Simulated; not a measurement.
**Simulated STM of Pt(111)-c(4x2)-In surface alloy**

What would an STM show on Pt(111)-c(4x2)-In surface alloy at several biases?

Calculated with an electronic-structure code; plane-wave DFT, PBEsol, built-in PAW, in the first sound run; inputs show where later runs differ.

## 1. Set-up

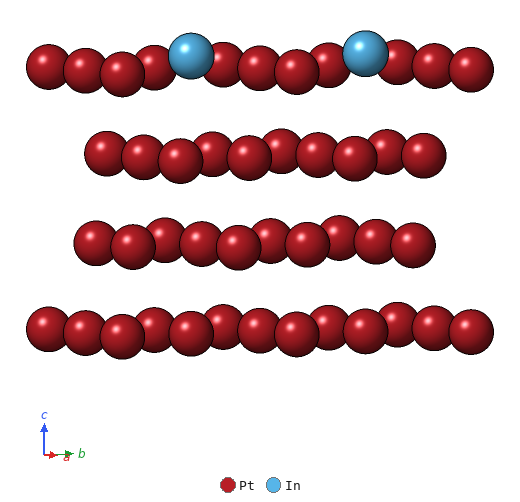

The starting structure, seen from the side, with the c axis up (platinum red, indium blue). 1×2×1 cells are drawn. Some periodic images of atoms are drawn too.

The cell holds 16 atoms: 15 Pt and 1 In. Its edges and angles: a = 5.544 Å, b = 4.801 Å, c = 24.186 Å, α = 90.0°, β = 90.0°, γ = 90.0°. Vacuum lies along c.

Coordinates:

```cif
data_structure
_symmetry_space_group_name_H-M 'P 1'
_symmetry_Int_Tables_number 1
_cell_length_a 5.5437
_cell_length_b 4.8010
_cell_length_c 24.1856
_cell_angle_alpha 90.000
_cell_angle_beta 90.000
_cell_angle_gamma 90.000
_cell_volume 643.71
loop_
_atom_site_label
_atom_site_type_symbol
_atom_site_fract_x
_atom_site_fract_y
_atom_site_fract_z
_atom_site_occupancy
Pt1 Pt 0.00000 0.00000 0.35145 1
Pt2 Pt 0.25000 0.50000 0.35145 1
Pt3 Pt 0.50000 0.00000 0.35145 1
Pt4 Pt 0.75000 0.50000 0.35145 1
Pt5 Pt 0.00000 0.66667 0.44502 1
Pt6 Pt 0.25000 0.16667 0.44502 1
Pt7 Pt 0.50000 0.66667 0.44502 1
Pt8 Pt 0.75000 0.16667 0.44502 1
Pt9 Pt 0.00000 0.33333 0.53860 1
Pt10 Pt 0.25000 0.83333 0.53860 1
Pt11 Pt 0.50000 0.33333 0.53860 1
Pt12 Pt 0.75000 0.83333 0.53860 1
Pt13 Pt 0.00000 0.00000 0.63218 1
Pt14 Pt 0.25000 0.50000 0.63218 1
Pt15 Pt 0.50000 0.00000 0.63218 1
In16 In 0.75000 0.50000 0.64855 1
```

## 2. Relaxing the slab

The structure is relaxed first, because levels and dipoles at a surface follow the positions of the outer atoms.

Contents of input.yaml:

```yaml
crystal:
  lattice:
    - [5.5437171645, 0.0, 0.0]
    - [0.0, 4.8009998959, 0.0]
    - [0.0, 0.0, 24.1856391657]
  atoms:
    - { symbol: Pt, position: [0.0, 0.0, 0.3514482268] }
    - { symbol: Pt, position: [0.25, 0.5, 0.3514482268] }
    - { symbol: Pt, position: [0.5, 0.0, 0.3514482268] }
    - { symbol: Pt, position: [0.75, 0.5, 0.3514482268] }
    - { symbol: Pt, position: [0.0, 0.66666667, 0.4450249581] }
    - { symbol: Pt, position: [0.25, 0.16666667, 0.4450249581] }
    - { symbol: Pt, position: [0.5, 0.66666667, 0.4450249581] }
    - { symbol: Pt, position: [0.75, 0.16666667, 0.4450249581] }
    - { symbol: Pt, position: [0.0, 0.33333333, 0.5386016893] }
    - { symbol: Pt, position: [0.25, 0.83333333, 0.5386016893] }
    - { symbol: Pt, position: [0.5, 0.33333333, 0.5386016893] }
    - { symbol: Pt, position: [0.75, 0.83333333, 0.5386016893] }
    - { symbol: Pt, position: [0.0, 0.0, 0.6321784205] }
    - { symbol: Pt, position: [0.25, 0.5, 0.6321784205] }
    - { symbol: Pt, position: [0.5, 0.0, 0.6321784205] }
    - { symbol: In, position: [0.75, 0.5, 0.6485517732] }
kpoints:
  mp_grid: { grid: [5, 6, 1] }
hamiltonian:
  xc: pbesol
scf:
  occupations: { method: fermi_dirac, width: 0.1 }
  convergence: { dr2_threshold: 1.0e-08 }
efield:
  axis: 3
  dipole_correction: true
  ramp_position: 0.97
  ramp_width: 0.06
relax:
  f_tol: 0.015
  max_steps: 90
  constraints: [{ sites: [0, 1, 2, 3, 4, 5, 6, 7] }]
output:
  write_potential: true
  write_density: true
  volumetric_format: npy
```

Run with:

```bash
$ dft run input.yaml --threads 4 --pin off --max-ram 6144MiB --backend cpu --events-out ev --progress --plain --runs-dir out
```

Numbers of over 12 decimals in the logs are rounded to 6 here.

The program printed:

```text
Engine: dft, aarch64-unknown-linux-gnu
Pseudopotentials: kind: paw
Pseudopotential: Pt, paw, valence charge 18, recommended cutoff 420 eV (normal), Pt.paw
Pseudopotential: In, paw, valence charge 13, recommended cutoff 420 eV (normal), In.paw
Functional definition: PBEsol
  exchange = pbesol_x
  correlation = pbesol_c
Crystal: 16 atoms, lattice volume = 643.710 Å³
Basis set: ecut = 420 eV, 12563 PW (Γ), exchange–correlation on 80×72×324 points (8 copies of the dense FFT grid, shifted against one another)
Bands: 170, of which v1, the nominal top of the filled ones, is band 142 counted from 1 (141 counted from 0)
Symmetry: 2 space group operations
Space group: Pm (ITA 6), of the structure as read, at distance tolerance 8.6e-5 Å
k-points: 12 of 30 (time reversal used)
Non-local potential: Pt, projectors of the file, l = 0: 3, l = 1: 2, l = 2: 2, l = 3: 1
Non-local potential: In, projectors of the file, l = 0: 2, l = 1: 2, l = 2: 2, l = 3: 2
PAW form: soft (Blöchl's): semilocal exchange-correlation on the pseudo side does not see the compensation charge
PAW frozen core: Pt, regenerated for the run's functional, and the local potential with it (the file was generated under x = pbe(κ = 0.804, μ = 0.219515), c = pbe(β = 0.066725))
PAW frozen core: In, regenerated for the run's functional, and the local potential with it (the file was generated under x = pbe(κ = 0.804, μ = 0.219515), c = pbe(β = 0.066725))
PAW one-centre angular grid: Pt, 590 points (default); XC on 64 Gauss nodes
PAW one-centre angular grid: In, 590 points (default); XC on 64 Gauss nodes
Initial density: superposition of atomic densities (neutral atoms: chi_scale 0, normalization atom), corrected by the library's trained network
Initial wavefunctions: pseudopotential atomic-orbital guess
Functional: x = pbesol(κ = 0.804, μ = 0.123457), c = pbesol(β = 0.046)
SCF iter   1: F=—  HF=-191279.043709 eV  |F-HF|=—  |Δ(HF+E_count)|=         —  Δρ=8.11e-3  dr2=3.09e0  ethr=1.77e-3  p=0.075 e·Å  D=2.11e-2 V/Å  ΔV_dip=-0.51 eV  dr2_dipole=7.04e-1  V_vac-E_F(+/−)=4.80/5.31 eV  ⟨swp⟩=7.4  Hψ=8694  notcnv=0  defer=93
efield: sawtooth ramp at fractional position 0.9700 (set: `efield.ramp_position`, or a place that a band, a saddle search or an elastic batch's reference lends), width 0.0600; the density the first Hamiltonian is built on has a dipole p = 0.075 e·Å; the dipole correction subtracts the counter field D = 2.11e-2 V/Å, which shifts the + side's vacuum level by -0.51 eV against the − side's; the planar-averaged density in the ramp window peaks in size at 1.3e-5 e/Å³
preconditioner: auto → LDOS  [metal: Δε(μ)=0.023 eV  Ē_g=8.015 eV  σ=0.100 eV  W_gap=0.06  n_scr=144 (ndim 8)  ℏωp=18.7 eV  f_vac=0.567  D(μ)=24.19/eV (n_scr^D=170)  β→1.0]
SCF iter   2: F=—  HF=-191278.979786 eV  |F-HF|=—  |Δ(HF+E_count)|=   6.39e-2  Δρ=3.73e-3  dr2=2.02e-1  ethr=1.09e-3  p=0.091 e·Å  D=2.57e-2 V/Å  ΔV_dip=-0.62 eV  dr2_dipole=3.82e-2  V_vac-E_F(+/−)=5.15/5.77 eV  ⟨swp⟩=2.1  Hψ=2478  notcnv=0  defer=147
SCF iter   3: F=—  HF=-191278.966689 eV  |F-HF|=—  |Δ(HF+E_count)|=   1.31e-2  Δρ=1.82e-3  dr2=5.82e-2  ethr=7.16e-5  p=0.096 e·Å  D=2.70e-2 V/Å  ΔV_dip=-0.65 eV  dr2_dipole=2.14e-3  V_vac-E_F(+/−)=5.07/5.72 eV  ⟨swp⟩=2.6  Hψ=3907  notcnv=0  defer=147
SCF iter   4: F=—  HF=-191278.960800 eV  |F-HF|=—  |Δ(HF+E_count)|=   5.89e-3  Δρ=4.67e-4  dr2=3.41e-3  ethr=2.06e-5  p=0.100 e·Å  D=2.80e-2 V/Å  ΔV_dip=-0.68 eV  dr2_dipole=4.34e-6  V_vac-E_F(+/−)=5.10/5.78 eV  ⟨swp⟩=2.0  Hψ=2893  notcnv=0  defer=147
SCF iter   5: F=—  HF=-191278.960546 eV  |F-HF|=—  |Δ(HF+E_count)|=   2.54e-4  Δρ=2.12e-4  dr2=1.23e-3  ethr=1.20e-6  p=0.099 e·Å  D=2.79e-2 V/Å  ΔV_dip=-0.68 eV  dr2_dipole=1.79e-5  V_vac-E_F(+/−)=5.10/5.78 eV  ⟨swp⟩=2.4  Hψ=3157  notcnv=0  defer=147
SCF iter   6: F=—  HF=-191278.960477 eV  |F-HF|=—  |Δ(HF+E_count)|=   6.91e-5  Δρ=8.78e-5  dr2=1.95e-4  ethr=4.34e-7  p=0.100 e·Å  D=2.80e-2 V/Å  ΔV_dip=-0.68 eV  dr2_dipole=4.63e-6  V_vac-E_F(+/−)=5.10/5.77 eV  ⟨swp⟩=2.1  Hψ=2667  notcnv=0  defer=147
SCF iter   7: F=—  HF=-191278.960453 eV  |F-HF|=—  |Δ(HF+E_count)|=   2.43e-5  Δρ=3.35e-5  dr2=1.98e-5  ethr=6.89e-8  p=0.100 e·Å  D=2.81e-2 V/Å  ΔV_dip=-0.68 eV  dr2_dipole=6.59e-7  V_vac-E_F(+/−)=5.10/5.78 eV  ⟨swp⟩=2.0  Hψ=2167  notcnv=0  defer=147
SCF iter   8: F=—  HF=-191278.961067 eV  |F-HF|=—  |Δ(HF+E_count)|=   6.14e-4  Δρ=1.67e-5  dr2=3.50e-6  ethr=7.01e-9  p=0.100 e·Å  D=2.80e-2 V/Å  ΔV_dip=-0.68 eV  dr2_dipole=2.14e-9  V_vac-E_F(+/−)=5.10/5.78 eV  ⟨swp⟩=2.0  Hψ=2942  notcnv=0  defer=142
SCF iter   9: F=—  HF=-191278.961067 eV  |F-HF|=—  |Δ(HF+E_count)|=   4.98e-7  Δρ=6.61e-6  dr2=6.26e-7  ethr=1.24e-9  p=0.100 e·Å  D=2.80e-2 V/Å  ΔV_dip=-0.68 eV  dr2_dipole=1.07e-8  V_vac-E_F(+/−)=5.10/5.78 eV  ⟨swp⟩=2.2  Hψ=2872  notcnv=0  defer=142
SCF iter  10: F=—  HF=-191278.961068 eV  |F-HF|=—  |Δ(HF+E_count)|=   1.37e-7  Δρ=3.09e-6  dr2=1.35e-7  ethr=2.21e-10  p=0.100 e·Å  D=2.80e-2 V/Å  ΔV_dip=-0.68 eV  dr2_dipole=2.95e-9  V_vac-E_F(+/−)=5.10/5.78 eV  ⟨swp⟩=2.2  Hψ=2833  notcnv=0  defer=142
SCF iter  11: F=—  HF=-191278.961068 eV  |F-HF|=—  |Δ(HF+E_count)|=   1.14e-7  Δρ=1.15e-6  dr2=1.78e-8  ethr=4.79e-11  p=0.100 e·Å  D=2.80e-2 V/Å  ΔV_dip=-0.68 eV  dr2_dipole=1.03e-10  V_vac-E_F(+/−)=5.10/5.78 eV  ⟨swp⟩=2.2  Hψ=2702  notcnv=0  defer=142
SCF iter  12: F=-191278.961068 eV  HF=-191278.961068 eV  |F-HF|=7.07e-9  |Δ(HF+E_count)|=   3.00e-8  Δρ=4.53e-7  dr2=3.79e-9  ethr=3.53e-12  p=0.100 e·Å  D=2.80e-2 V/Å  ΔV_dip=-0.68 eV  dr2_dipole=4.70e-10  V_vac-E_F(+/−)=5.10/5.78 eV  ⟨swp⟩=9.2  Hψ=13184  notcnv=0
SCF 1 converged in 12 iterations: F = -191278.961068 eV  dr2 = 3.79e-9
  greatest PAW one-centre occupation: 1.000 electrons in one spin orbital (limit 2), on the Pt atom at site 9 (counted from 0), in its partial waves of l = 0
relax step   1: F+E_penalty+E_count = -191278.96106773 eV  Δ(F+E_penalty+E_count) = +0.000e0 eV  max|allowed force component| = 3.559e-1 eV/Å  Δτ_max = 0.0000 Å  (12 SCF iters, accepted)
Initial density: handed on by an earlier stage of this run
Initial wavefunctions: those handed on with the density
iter 1 solved again at ethr=1.72e-4 eV; its pass at ethr=3.10e-3 eV (dr2=4.87e-1 eV) is discarded
SCF iter   1: F=—  HF=-191278.987682 eV  |F-HF|=—  |Δ(HF+E_count)|=         —  Δρ=4.82e-3  dr2=3.75e-1  ethr=1.72e-4  p=0.100 e·Å  D=2.80e-2 V/Å  ΔV_dip=-0.68 eV  dr2_dipole=1.11e-1  V_vac-E_F(+/−)=5.09/5.76 eV  ⟨swp⟩=1.8  Hψ=6854  notcnv=0  defer=146
[...]
relax step   3: F+E_penalty+E_count = -191278.99560200 eV  Δ(F+E_penalty+E_count) = -2.787e-2 eV  max|allowed force component| = 2.957e-2 eV/Å  Δτ_max = 0.0690 Å  (10 SCF iters, accepted)
SCF iter   1: F=—  HF=-191278.995227 eV  |F-HF|=—  |Δ(HF+E_count)|=         —  Δρ=2.91e-4  dr2=3.08e-4  ethr=3.56e-6  p=0.096 e·Å  D=2.70e-2 V/Å  ΔV_dip=-0.65 eV  dr2_dipole=1.13e-5  V_vac-E_F(+/−)=5.12/5.77 eV  ⟨swp⟩=2.1  Hψ=3554  notcnv=0  defer=153
efield: sawtooth ramp at fractional position 0.9700 (set: `efield.ramp_position`, or a place that a band, a saddle search or an elastic batch's reference lends), width 0.0600; the density the first Hamiltonian is built on has a dipole p = 0.096 e·Å; the dipole correction subtracts the counter field D = 2.70e-2 V/Å, which shifts the + side's vacuum level by -0.65 eV against the − side's; the planar-averaged density in the ramp window peaks in size at 1.5e-7 e/Å³
preconditioner: auto → LDOS  [metal: Δε(μ)=0.019 eV  Ē_g=8.095 eV  σ=0.100 eV  W_gap=0.05  n_scr=144 (ndim 8)  ℏωp=18.7 eV  f_vac=0.569  D(μ)=24.32/eV (n_scr^D=174)  β→1.0]
SCF iter   2: F=—  HF=-191278.995196 eV  |F-HF|=—  |Δ(HF+E_count)|=   3.10e-5  Δρ=1.20e-4  dr2=1.35e-4  ethr=1.09e-7  p=0.097 e·Å  D=2.72e-2 V/Å  ΔV_dip=-0.66 eV  dr2_dipole=1.02e-6  V_vac-E_F(+/−)=5.12/5.77 eV  ⟨swp⟩=3.0  Hψ=4578  notcnv=0  defer=154
SCF iter   3: F=—  HF=-191278.995164 eV  |F-HF|=—  |Δ(HF+E_count)|=   3.16e-5  Δρ=3.88e-5  dr2=2.54e-5  ethr=4.78e-8  p=0.097 e·Å  D=2.72e-2 V/Å  ΔV_dip=-0.66 eV  dr2_dipole=5.94e-7  V_vac-E_F(+/−)=5.12/5.77 eV  ⟨swp⟩=2.2  Hψ=3212  notcnv=0  defer=154
SCF iter   4: F=—  HF=-191278.995099 eV  |F-HF|=—  |Δ(HF+E_count)|=   6.54e-5  Δρ=1.53e-5  dr2=3.34e-6  ethr=8.99e-9  p=0.097 e·Å  D=2.72e-2 V/Å  ΔV_dip=-0.66 eV  dr2_dipole=1.40e-7  V_vac-E_F(+/−)=5.12/5.77 eV  ⟨swp⟩=2.6  Hψ=2916  notcnv=0  defer=154
SCF iter   5: F=—  HF=-191278.995707 eV  |F-HF|=—  |Δ(HF+E_count)|=   6.09e-4  Δρ=7.18e-6  dr2=8.64e-7  ethr=1.18e-9  p=0.097 e·Å  D=2.72e-2 V/Å  ΔV_dip=-0.66 eV  dr2_dipole=2.61e-8  V_vac-E_F(+/−)=5.12/5.77 eV  ⟨swp⟩=3.2  Hψ=3548  notcnv=0  defer=154
SCF iter   6: F=—  HF=-191278.995708 eV  |F-HF|=—  |Δ(HF+E_count)|=   2.92e-7  Δρ=3.14e-6  dr2=1.66e-7  ethr=3.05e-10  p=0.097 e·Å  D=2.72e-2 V/Å  ΔV_dip=-0.66 eV  dr2_dipole=3.06e-9  V_vac-E_F(+/−)=5.12/5.77 eV  ⟨swp⟩=2.0  Hψ=2662  notcnv=0  defer=154
SCF iter   7: F=—  HF=-191278.995708 eV  |F-HF|=—  |Δ(HF+E_count)|=   1.07e-7  Δρ=1.18e-6  dr2=1.34e-8  ethr=5.87e-11  p=0.097 e·Å  D=2.72e-2 V/Å  ΔV_dip=-0.66 eV  dr2_dipole=1.95e-12  V_vac-E_F(+/−)=5.12/5.77 eV  ⟨swp⟩=2.0  Hψ=2761  notcnv=0  defer=154
SCF iter   8: F=-191278.995708 eV  HF=-191278.995708 eV  |F-HF|=9.72e-9  |Δ(HF+E_count)|=   2.15e-8  Δρ=4.91e-7  dr2=3.13e-9  ethr=3.53e-12  p=0.097 e·Å  D=2.72e-2 V/Å  ΔV_dip=-0.66 eV  dr2_dipole=1.13e-10  V_vac-E_F(+/−)=5.12/5.77 eV  ⟨swp⟩=9.5  Hψ=13206  notcnv=0
SCF 4 converged in 8 iterations: F = -191278.995708 eV  dr2 = 3.13e-9
relax step   4: F+E_penalty+E_count = -191278.99570778 eV  Δ(F+E_penalty+E_count) = -1.058e-4 eV  max|allowed force component| = 1.042e-2 eV/Å  Δτ_max = 0.0085 Å  (8 SCF iters, accepted)
NSCF: frozen V_eff on 12 k-points
the band table was solved once a step of the walk had ended and its energy, with any forces and stress, was formed, with the checks that follow a solve (9947 applications of the Hamiltonian). They found nothing against the state; the energy, forces and stress were not computed again (output.eigenvalues in the input reference)
WARN: The output density's exchange-correlation potential varies sharply where the density is thin. Do not read a vacuum level from v_tot or v_xc, or from such a field of the output density. On a cell that repeats whose density bears no net charge and no dipole along the vacuum's axis use v_es (v_loc + v_h of the components); under efield.dipole_correction with no amplitude use v_es + v_field, which holds any externa [...]
SCF converged after 8 iterations
Free energy (F): -191278.995708 eV
Harris-Foulkes:  -191278.995708 eV  (|F-HF|=9.72e-9)
Internal energy: -191278.206730 eV  (E = F + TS)
E sigma→0 (E₀):  -191278.601219 eV
Entropy (-TS):   -0.788978 eV (-49.311 meV/atom)
Fermi energy:    5.190986 eV
Dipole field:    D = 0.027206 V/Å  (p = 0.096780 e·Å, saw-weighted, corrected)
Work function:   Φ+ = 5.1165 eV   Φ− = 5.7745 eV
Levels:          The Fermi level and band energies are counted from a zero that moves with the ramp; work functions are not
--- Per-component energies (eV) ---
  E_band       = -6856.723554
  E_kinetic    = 9801.484175
  E_local      = -464466.362999  (includes V_loc(G=0)·N_el)
  E_nonlocal   = 3417.572789
  E_hartree    = 226841.662528
  E_xc         = -4108.869648
  E_vxc        = -4622.965303  (∫ρ·V_xc dr)
  E_paw        = -143831.237610  (= ΣΔE_a)
  E_vpaw       = -4671.686862  (= ΣTr[D̂ρ^β])
  E_aug_tail   = 0.002850  (compensation charges beyond the density's cutoff)
  E_efield     = 0.001316  (sawtooth field / dipole correction)
  E_vefield    = 1.909581  (∫n·V_field dr)
  E_ewald      = 181062.999249
  E_core_change = 4.540620  (= ΣΔE_core)
  E_smearing   = -0.788978  (= −TS)
  E_closure    = -0.000000  (closes the sum)
  Σ components = -191278.995708   (vs F -191278.995708, Δ=0.00e0)
--- Forces (eV/Å), atoms counted from 1 ---
  atom   1  Pt    -0.03692418    -0.01791040    -0.07386200
  atom   2  Pt     0.00000000     0.00274670    -0.08433965
  atom   3  Pt     0.03692418    -0.01791040    -0.07386200
  atom   4  Pt     0.00000000     0.08286025    -0.08322133
  atom   5  Pt    -0.07450503    -0.03036513     0.16863864
  atom   6  Pt     0.00000000    -0.02541525    -0.13230762
  atom   7  Pt     0.07450503    -0.03036513     0.16863864
  atom   8  Pt     0.00000000     0.02967921     0.11799912
  atom   9  Pt    -0.00024556     0.00067617    -0.00217759
  atom  10  Pt     0.00000000     0.00601348     0.00696218
  atom  11  Pt     0.00024556     0.00067617    -0.00217759
  atom  12  Pt     0.00000000     0.00514689    -0.00704505
  atom  13  Pt    -0.00169748     0.00078244    -0.00252691
  atom  14  Pt     0.00000000    -0.00590257     0.01042114
  atom  15  Pt     0.00169748     0.00078244    -0.00252691
  atom  16  In     0.00000000    -0.00150303    -0.00860697
  max |Σ_I F_I| component: 8.15e-6 eV/Å
--- Band table (eV; the first three rows and the last of 12) ---
  k-point 0: bands = [... 138 lower, 5.2470, 5.3246, 5.3886, 5.4536, 5.4921, 5.5379, 5.7291, 5.7664, ... 24 higher]
  k-point 1: bands = [... 138 lower, 5.1162, 5.1726, 5.2222, 5.2991, 5.4414, 5.4792, 5.5280, 5.6862, ... 24 higher]
  k-point 2: bands = [... 138 lower, 5.0258, 5.0318, 5.1292, 5.2537, 5.2904, 5.3635, 5.5163, 5.8000, ... 24 higher]
  k-point 11: bands = [... 138 lower, 4.9165, 4.9407, 4.9585, 4.9816, 5.1733, 5.2134, 5.2498, 5.2708, ... 24 higher]
--- Relaxed structure (4 steps of the walk, 4 accepted, 0 SCFs on fresh bases) ---
  F+E_penalty+E_count = -191278.99570778 eV   max|allowed force component| = 1.042e-2 eV/Å
  atoms:
    - { symbol: Pt, position: [0.0, 0.0, 0.3514482268] }
    - { symbol: Pt, position: [0.25, 0.5, 0.3514482268] }
    - { symbol: Pt, position: [0.5, 0.0, 0.3514482268] }
    - { symbol: Pt, position: [0.750000, 0.5, 0.3514482268] }
    - { symbol: Pt, position: [0.0, 0.66666667, 0.4450249581] }
    - { symbol: Pt, position: [0.25, 0.16666667, 0.4450249581] }
    - { symbol: Pt, position: [0.5, 0.66666667, 0.4450249581] }
    - { symbol: Pt, position: [0.750000, 0.16666667, 0.4450249581] }
    - { symbol: Pt, position: [-0.0031641, 0.332483, 0.538682] }
    - { symbol: Pt, position: [0.25, 0.832016, 0.537339] }
    - { symbol: Pt, position: [0.503164, 0.332483, 0.538682] }
    - { symbol: Pt, position: [0.750000, 0.826761, 0.539559] }
    - { symbol: Pt, position: [0.00572306, -0.00274736, 0.630979] }
    - { symbol: Pt, position: [0.25, 0.500492, 0.631268] }
    - { symbol: Pt, position: [0.494277, -0.00274736, 0.630979] }
    - { symbol: In, position: [0.750000, 0.496756, 0.646229] }
```

The job ended after 5.3 min (4 threads of Arm Neoverse N1, shared host; peak memory 2.7 GiB).

Relaxation path:

```
step  energy less that of the first step (eV)  largest force component (eV/Å)
   1                                   0.0000                          0.3559
   2                                  -0.0067                          0.2495
   3                                  -0.0345                          0.0296
   4                                  -0.0346                          0.0104
```

The run keeps the 2 symmetry operations that it works with, so distortions that break them were not tested.

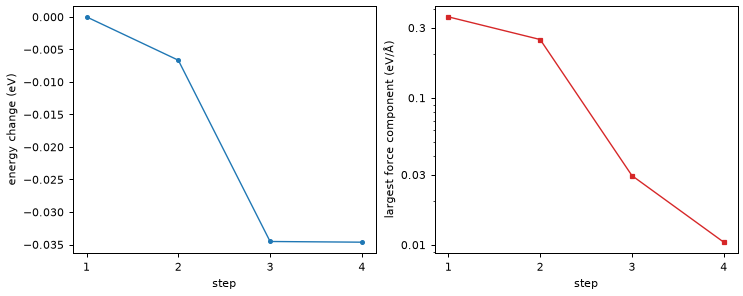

Energy and largest force along the relaxation.

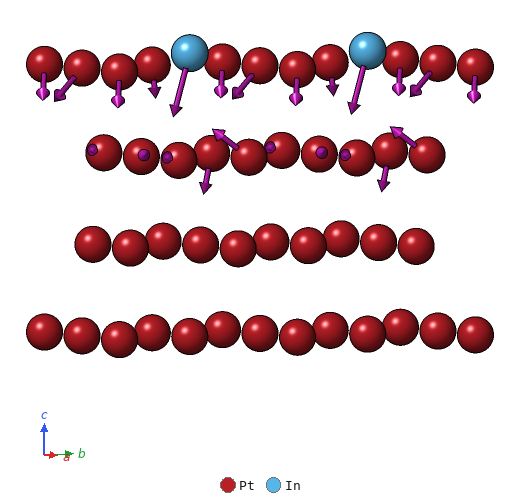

Displacements in the relaxation, exaggerated; the longest in the cell stands for 0.06 Å. 1×2×1 cells are drawn. Some periodic images of atoms are drawn too.

The atoms that moved most (Å):

```
atom      dx      dy      dz  length
In16   0.000  -0.016  -0.056   0.058
Pt13   0.032  -0.013  -0.029   0.045
Pt15  -0.032  -0.013  -0.029   0.045
Pt12   0.000  -0.032   0.023   0.039
Pt10   0.000  -0.006  -0.031   0.031
Pt14   0.000   0.002  -0.022   0.022
 Pt9  -0.018  -0.004   0.002   0.018
Pt11   0.018  -0.004   0.002   0.018
```

Numbers from this step:

- energy at zero smearing: -191278.6012 eV
- work function, upper face: 5.117 eV
- work function, lower face: 5.774 eV
- dipole along the normal: 0.09678 e·Å
- step between the vacuum levels: -0.6580 eV

The relaxation took 4 steps and lowered the energy by 0.035 eV; the largest force on the free atoms ends at 0.010 eV/Å.

The work function of the upper face is 5.12 eV.

[end of part 1 of 3]

[Logs are printed without paths, hosts, clocks, repeated set-up lines and the standing remarks that a program may print on its own settings, such as how far it seeks lower states.]

[Hosts, paths, dates, database ids (printed as entryN), source tags and the programs' standing remarks are cut or masked in the printed files.]
